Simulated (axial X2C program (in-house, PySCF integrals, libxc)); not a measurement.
**Relativistic diatomic calculation for PLi⁻**

System: PLi⁻, single determinant with Ω = 1/2 (not the lowest found). The distance is the PBE0 minimum at charge −1.
Method: expectation values, HF and Kohn-Sham, two-component X2C with atomic mean-field Coulomb and Gaunt terms, P dyall-av3z, Li dyall-av3z (cores contracted) (axial X2C program (in-house, PySCF integrals, libxc)).

### Summary

- outcome: converged; the determinant mixes spin states; a filled level lies above zero
- hardware: 1 thread of Arm Neoverse V2, 24 GiB of memory available, shared host
- wall time: 1.1 s
- peak memory: 0.23 GiB

### Notes

The highest filled level (PBE0, up to 0.51 eV) lies above zero. That is common for anions, where the functional's self-interaction leaves the outer electrons unbound; only the finite basis holds them, so such levels depend on it.

### Input file
```
{"zs": [15, 3], "q": -1, "bas": ["dyall-av3z", "dyall-av3z"], "r0": 2.26, "levels": ["PBE0", "HF", "PBE50", "BP86", "TPSSh"], "nst": 3}
```

The line is the task of a batch: nuclear charges, charge, bases, the levels to run, a first guess of the distance and further settings. This report covers the levels named above. The log is that of the reference distance.

Launched within a batch (the task file carries these settings):
```bash
python <driver script> task.json out
```

### The program's output
```
two-component X2C + atomic mean field  PBE0
basis functions 113  fitting functions 535  grid points 4362
iter        total energy     max residual
   1       -349.422502337     2.74e-01
   2       -349.477160510     3.98e-03
   3       -349.477221565     6.90e-04
   4       -349.477235180     2.63e-04
   5       -349.477236502     3.35e-05
   6       -349.477236541     5.12e-06
   7       -349.477236545     3.03e-06
   8       -349.477236546     5.58e-07
converged
one-electron -506.90858569  Coulomb 172.12958662  exact exchange -6.15612446  xc functional -18.98925001  nuclear repulsion 10.49492045  atomic mean-field constant -0.04778345
```

### Expectation values by level of theory

```tsv
quantity	PBE0	HF	PBE50	BP86	TPSSh
effective field for an electron dipole moment (GV/cm)	−0.0137	−0.0174	−0.0145	−0.0140	−0.0141
field gradient at the first nucleus (a.u.)	−2.26	−2.24	−2.26	−2.28	−2.22
field gradient at the second nucleus (a.u.)	−0.0371	−0.0359	−0.0371	−0.0349	−0.0350
A∥/gI, first nucleus (MHz)	−372	−324	−364	−343	−269
A∥/gI, second nucleus (MHz)	−35.5	−35.9	−35.5	−37.1	−34.0
```

Each column comes from one determinant with 3 or more unpaired spinors, which can mix states, in a basis with contracted cores. Its net spin projection is 0.50, less than that of parallel spins, so it mixes states of different spin, and the effective field and the spin part of A∥ belong to no true state.

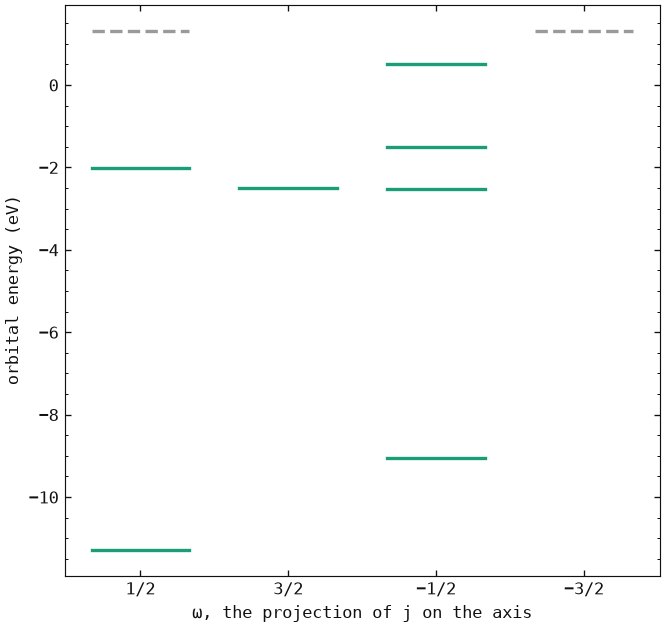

*Orbital energies (PBE0) near the frontier at 2.27 Å, filled (solid) and empty (dashed).*

The highest filled spinor (−1/2; 57 % Li s, 33 % Li p) lies at 0.51 eV, the lowest empty one (1/2; 64 % Li p, 34 % P p) at 1.31 eV. A filled level above zero is held only by the finite basis .
